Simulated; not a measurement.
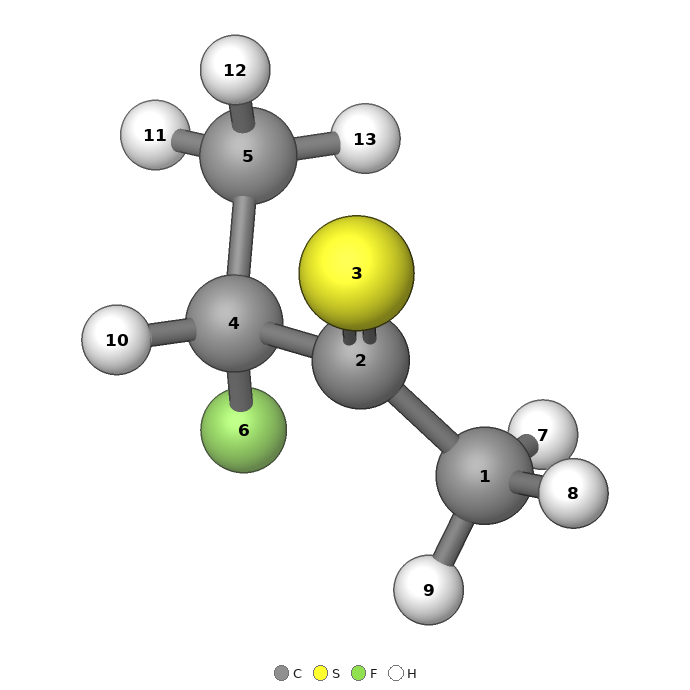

Numbered structure. The geometry was computed by an optimisation with PBE-D4/def2-SVP. No frequency run is at hand to confirm it as a minimum.

Give these bond angles: C1–C2–S3, C1–C2–C4, C2–C1–H8, C2–C1–H9, C2–C4–C5, C2–C4–F6, C2–C4–H10, S3–C2–C4, C4–C5–H12, C4–C5–H13, C5–C4–H10, F6–C4–H10.

```tsv
angle	degrees
C1–C2–S3	124.2
C1–C2–C4	115.8
C2–C1–H8	111.2
C2–C1–H9	109.8
C2–C4–C5	112.3
C2–C4–F6	110.3
C2–C4–H10	108.1
S3–C2–C4	120.0
C4–C5–H12	109.6
C4–C5–H13	110.4
C5–C4–H10	110.0
F6–C4–H10	107.4
```

Timing: the calculation behind this (13 atoms in its input) took 26 s of wall time on 2 threads of AMD EPYC 7R13. The host was shared with other jobs. The program was a development build.
